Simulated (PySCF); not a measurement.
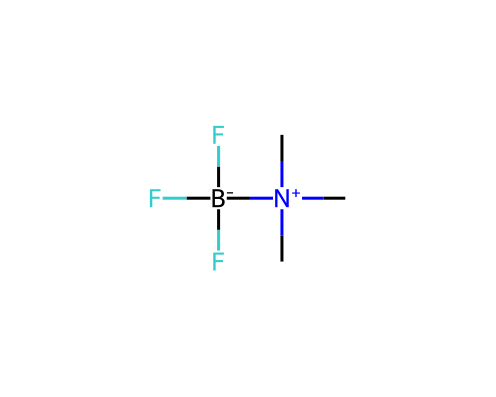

> Transcribe the drawing into SMILES.

C[N+](C)(C)[B-](F)(F)F

> Give the formula, hydrogens included.

C3H9BF3N.

> An optimisation with GFN2-xTB gave a structure of which point group?

C3v. Other conformers may differ.

More results for the same structure follow; atom numbers are the same in all pictures, views and colours differ. The geometry was computed by an optimisation with GFN2-xTB. No frequency run is at hand to confirm it as a minimum.

**Shape**

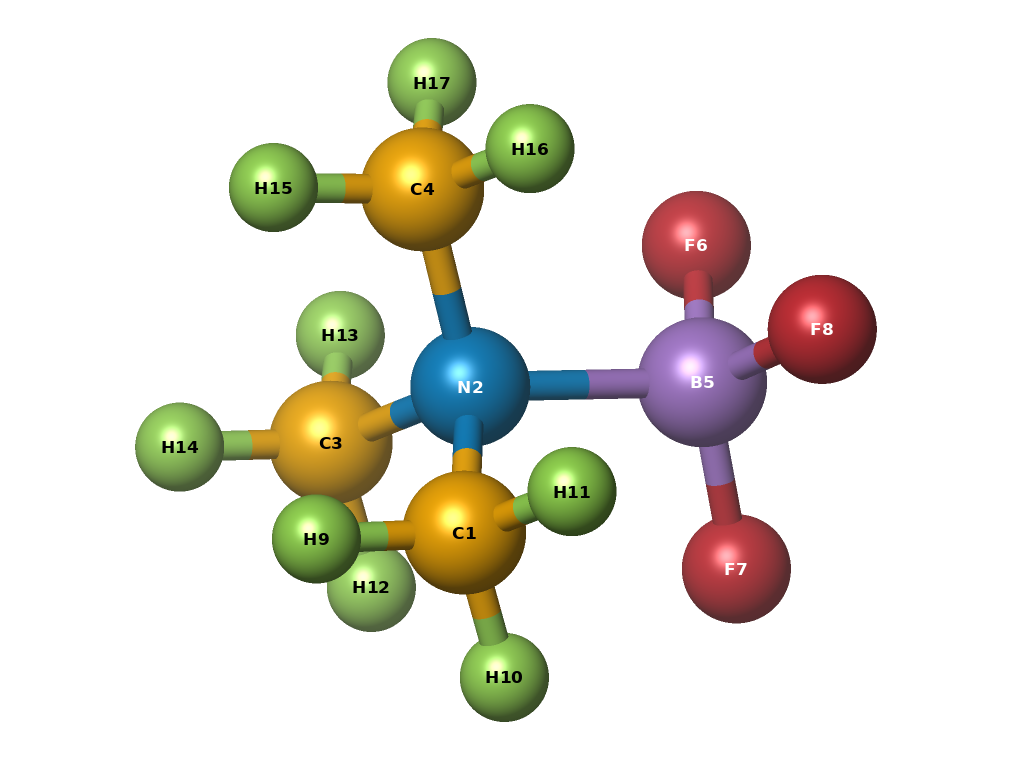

The atoms are numbered. No frequency run is at hand to confirm it as a minimum.

What are the angles C1–N2–C3, C1–N2–B5, N2–C1–H9, N2–C1–H10, N2–B5–F6, F6–B5–F7?

```json
{"angle": "C1–N2–C3", "degrees": "110.1"}
{"angle": "C1–N2–B5", "degrees": "108.8"}
{"angle": "N2–C1–H9", "degrees": "110.5"}
{"angle": "N2–C1–H10", "degrees": "109.2"}
{"angle": "N2–B5–F6", "degrees": "105.5"}
{"angle": "F6–B5–F7", "degrees": "113.2"}
```

**NMR shielding**

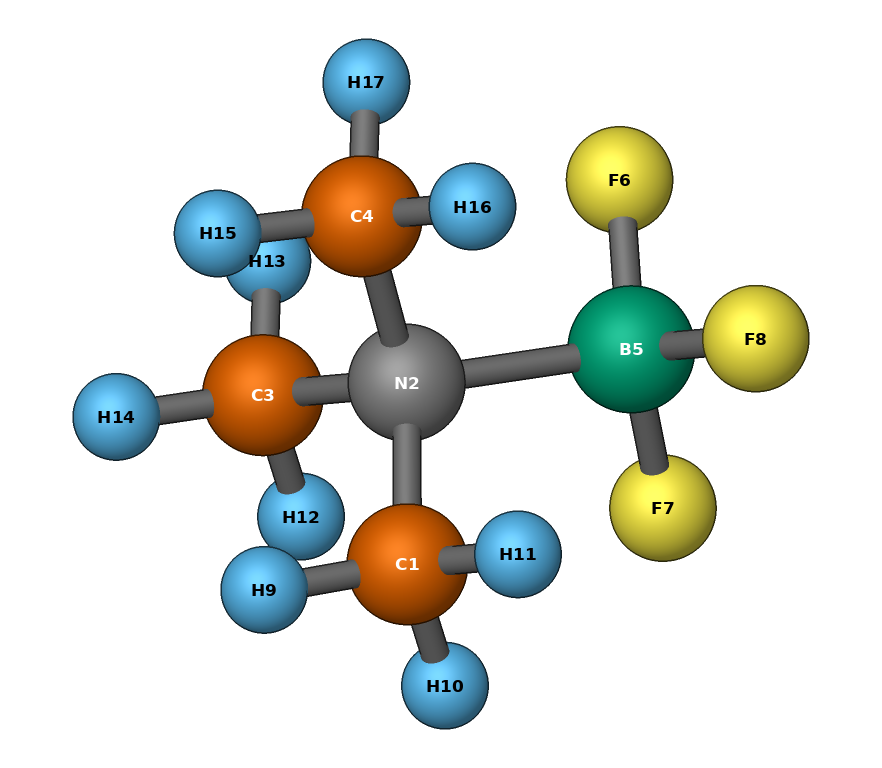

No frequency run is at hand to confirm it as a minimum. Method: GIAO PBE0/pcSseg-1 NMR shielding, non-relativistic, gas phase (PySCF 2.14.0). Principal shieldings σ11 ≤ σ22 ≤ σ33, span Ω = σ33 − σ11, skew κ = 3(σiso − σ22)/Ω.

Give the shielding tensors of the B atoms.

```json
{"atom": "B5", "σ11": "93.3", "σ22": "107.7", "σ33": "107.7", "σiso": "102.9", "Ω": "14.4", "κ": "−1.00"}
```

Shieldings and span in ppm.

**Electronic properties**

No frequency run is at hand to confirm it as a minimum. Level of theory: PBE0/pcSseg-1, gas phase (PySCF 2.14.0).

> What is the dipole moment?

6.10 D.

> Estimate the LUMO energy (Kohn–Sham orbital).

0.87 eV.

> Give the HOMO energy (Kohn–Sham orbital) at this level.

−9.41 eV.

**Charges**

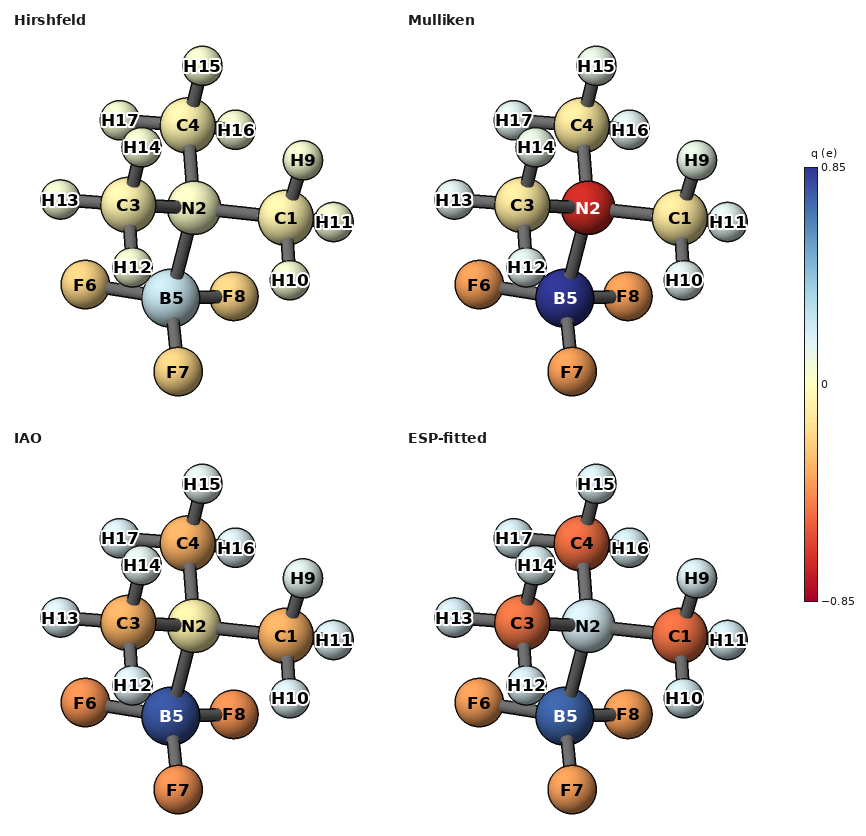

Atomic charges of one calculation by 4 schemes, on one colour scale. No frequency run is at hand to confirm it as a minimum. Level of theory: PBE0/pcSseg-1 (PySCF 2.14.0).

> Which scheme gives the most polar picture (largest mean size of the charges)?

The ESP-fitted charges are the largest in size here, and the Hirshfeld charges the smallest.

> On which atom do the schemes disagree most?

On N2 (from −0.68 to 0.19 e).

List the charges (e), one line for each set of equivalent atoms.

```json
{"atom": "C1, C3, C4", "Hirshfeld": "−0.05", "Mulliken": "−0.11", "IAO": "−0.31", "ESP-fitted": "−0.49"}
{"atom": "N2", "Hirshfeld": "0.02", "Mulliken": "−0.68", "IAO": "−0.06", "ESP-fitted": "0.19"}
{"atom": "B5", "Hirshfeld": "0.23", "Mulliken": "0.84", "IAO": "0.75", "ESP-fitted": "0.72"}
{"atom": "F6, F7, F8", "Hirshfeld": "−0.20", "Mulliken": "−0.37", "IAO": "−0.40", "ESP-fitted": "−0.37"}
{"atom": "H9, H14, H15", "Hirshfeld": "0.05", "Mulliken": "0.12", "IAO": "0.14", "ESP-fitted": "0.17"}
{"atom": "H10, H11, H12…", "Hirshfeld": "0.06", "Mulliken": "0.15", "IAO": "0.17", "ESP-fitted": "0.19"}
```

Mulliken values depend strongly on the basis set and can even reverse the polarity of a bond. The geometry is semi-empirical. Around B such bond lengths and angles can be off by a tenth of an ångström or more and by several degrees, and values that hang on the shape move with them.

Timing: the PBE0/pcSseg-1 NMR shielding run behind this (17 atoms in its input) took 27 s (wall time) on one thread (processor not recorded).
